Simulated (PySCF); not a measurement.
Consider C₆H₁₆AlBO.

```csv
atom,x (Å),y (Å),z (Å)
C,-2.3165,1.1450,-0.8144
B,-0.9625,0.2801,-0.7331
C,-1.1729,-1.3234,-0.7191
C,0.0873,0.8575,0.3819
C,0.0128,0.2778,1.7910
C,1.0335,-0.8612,1.7931
C,2.1418,-0.3356,0.9011
O,1.4603,0.4604,-0.0767
Al,1.2919,0.3293,-1.9504
H,-2.8887,1.0164,0.1226
H,-2.1448,2.2270,-0.9388
H,-2.9785,0.8148,-1.6309
H,-1.6990,-1.6258,0.2041
H,-0.2539,-1.9307,-0.7806
H,-1.8140,-1.6405,-1.5577
H,0.1114,1.9584,0.4067
H,-1.0006,-0.0792,2.0244
H,0.2819,1.0318,2.5481
H,0.5982,-1.7714,1.3579
H,1.4005,-1.1054,2.8001
H,2.7078,-1.1174,0.3742
H,2.8454,0.3155,1.4452
H,-0.3912,0.5767,-1.9258
H,1.7290,-1.1334,-2.3893
H,1.8763,1.6494,-2.6138
```

Geometry: PBE0-D3(BJ)/def2-SVP.

Level of theory: PBE0/pcSseg-1, SCF density, gas phase, non-relativistic (PySCF 2.14.0).

> Predict the electron density and electron localisation function between the atoms.

Al–O (1.89 Å): the density is about 0.55 e/Å³ at the midpoint; the ELF peaks at about 0.90 in the valence shell of O, 0.6 Å from its nucleus, and is about 0.50 at the midpoint.
C–H (1.11 Å): ρ at the midpoint is about 1.8 e/Å³; the ELF climbs to about 1 towards the hydrogen, as it does in any bond to H (a covalent bond by its length).
C–O (1.50 Å): the density is about 1.6 e/Å³ at the midpoint, with its minimum of 1.4 e/Å³ about 0.5 Å from C; the ELF peaks at about 0.85 between the atoms (a polar covalent bond).

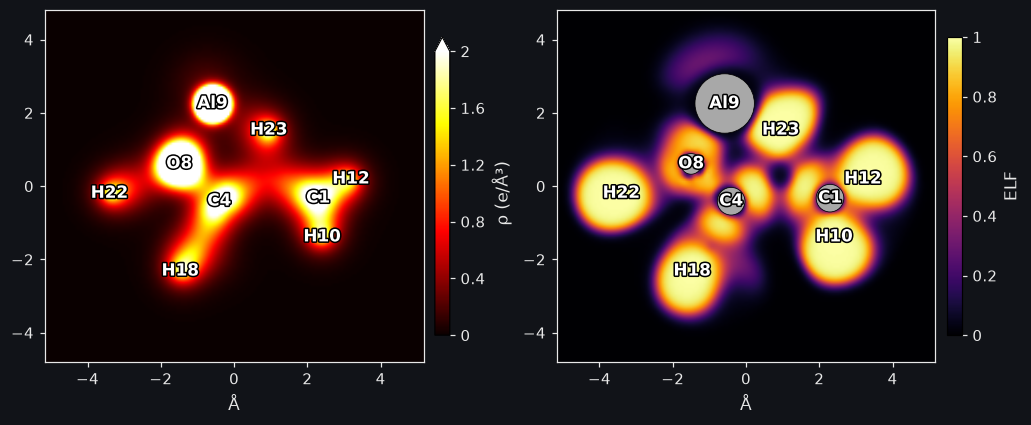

Computed electron density and electron localisation function on the plane of atoms O8, Al9 and H23, in this order. Grey discs cover the atomic cores in the ELF map. 

The PBE0/pcSseg-1 NMR shielding run behind this (25 atoms in its input) took 77 s on one thread of Arm Neoverse V2, with a peak memory of 1.2 GiB. The host was shared, so the time is rough.
